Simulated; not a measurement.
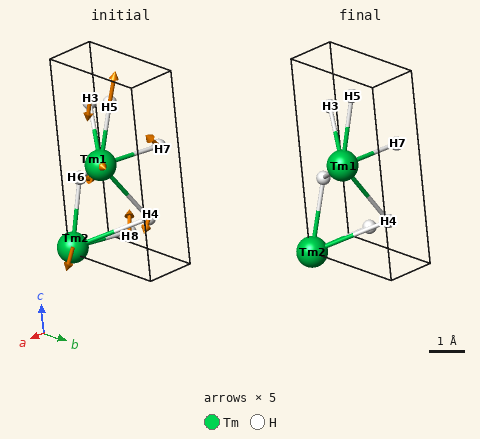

The structure of crystalline TmH3 (a generated structure, set up in P1) (coarse preliminary run) before (left) and after (right) a relaxation, at one scale. The orange arrows give the displacements (the part carried along by the change of the cell is left out), magnified 5 times.

A ball-and-stick model of the cell of the calculation, reduced to other axes, seen slightly off an axis. Lengths and directions refer to the drawn axes.

Computed with an electronic-structure code, DFT PBE, scalar-relativistic, plane waves, PAW; 4f electrons in the core of a trivalent norm-conserving potential.

Input
```yaml
crystal:
  lattice:
    - [-0.0426198495, 2.4914532355, 2.5001731717]
    - [2.5607565292, 2.4723626622, -0.0235292762]
    - [-2.6288992851, 5.0363973565, -2.5110442078]
  atoms:
    - { symbol: Tm, position: [0.5081328164, 0.5052604992, 0.5226784284] }
    - { symbol: Tm, position: [0.0052961207, -0.0360907499, 0.0266715709] }
    - { symbol: H, position: [0.6970717195, 0.7921769618, 0.7652080992] }
    - { symbol: H, position: [0.2953519636, 0.2260149273, 0.2436364766] }
    - { symbol: H, position: [0.3629739211, 0.4028114656, 0.8459798662] }
    - { symbol: H, position: [0.8432847802, 0.8905276053, 0.3813205151] }
    - { symbol: H, position: [0.1557039825, 0.1259491407, 0.6126865763] }
    - { symbol: H, position: [0.632184696, 0.59335015, 0.1018184674] }
basis:
  ecutwfc: 690
kpoints:
  mp_grid: { grid: [8, 8, 8] }
hamiltonian:
  xc: pbe
  pseudopotentials:
    kind: paw
    paw: { Tm: "pseudopotentials/pbe/nc/lanthanide_3plus/Tm.nc.paw" }
scf:
  occupations: { method: gaussian, width: 0.2 }
  lower_state_search: "off"
output:
  forces: true
  stress: true
  eigenvalues: true
relax:
  adjacent_minimum: "off"
  f_tol: 0.025
  max_steps: 60
  cell: { stress_tol: 0.25 }
```

Launched with:
```bash
dft run input.yaml --threads 1 --pin off --max-ram 2560MiB --backend cpu --events-out ev --progress --plain --runs-dir out
```

Describe what moved and what it gained.

The run was cut off at its time limit before the relaxation converged, so the last structure is only a point on the way. Over 1 geometry step the energy falls by 40.8 meV per atom. Largest force component: 0.92 eV/Å at the start, 0.78 eV/Å at the end. Pressure: 1.76 GPa at the start and 0.02 GPa at the end. H5 moves most relative to the cell: 0.19 Å along [−2 1 3]. By element the largest moves are H 0.19 Å, Tm 0.15 Å. The drawn cell changes at constant volume: a 3.530 → 3.538 Å (+0.2 %), b 3.560 → 3.575 Å (+0.4 %), c 6.187 → 6.191 Å (+0.1 %), α 89.4° → 88.8°, β 73.8° → 73.3°, γ 61.5° → 60.9°. Among the contacts that change: Tm2–H7 2.439 → 2.221 Å, Tm1–H5 1.904 → 2.106 Å, Tm1–Tm2 3.492 → 3.672 Å, Tm2–H5 2.331 → 2.183 Å. Bond angles that change, for instance: Tm1–H8–Tm2 97.3° → 108.8°, Tm2–H5–Tm2 103.9° → 114.5°, Tm2–H8–Tm2 120.8° → 111.2°. The space group stays P1 (No. 1). The run took 5 min on 1 thread of Intel(R) Xeon(R) Processor @ 2.50GHz (Skylake/Cascade Lake), with other jobs on the host, peak memory 0.88 GiB.
